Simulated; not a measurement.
# Bands of 1T-GeI₂ monolayer along high-symmetry lines

1T-GeI₂ monolayer, a = 4.208 Å in the plane. These bands were computed with PBE (a plane-wave cutoff of 420 eV and 12 × 12 × 1 k-points). Zero is the top of the valence band.

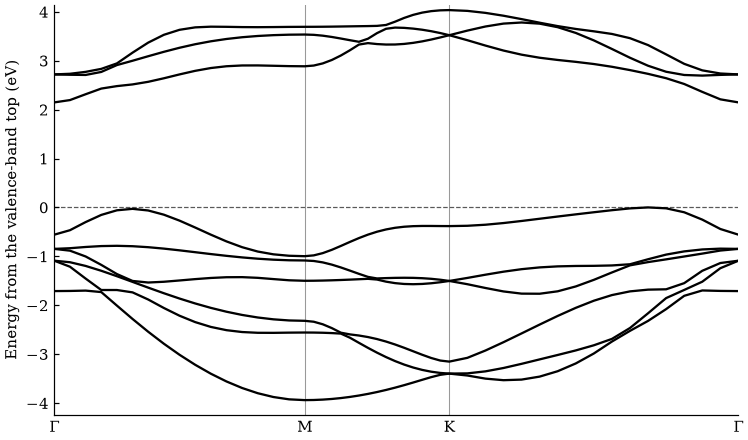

## Read from the plot

1. Where on the path does the valence band peak?
2. Where does the lowest empty state lie?
3. Is the gap on this path direct, and how large is it?

## Answers

1. Between Γ and K (about 31 % of the way from Γ).
2. At Γ.
3. Indirect, 2.15 eV; the smallest vertical gap is 2.54 eV.

Gaps from PBE tend to fall short of measured ones, often by a third or more. Spin–orbit coupling is left out.

Measured cost: 21 s on 4 threads of Intel Xeon at 2.70GHz, shared host (SCF, bands and DOS, PBE-D4, GeI2, 3 atoms, k-mesh 12×12×1, cutoff 420 eV).
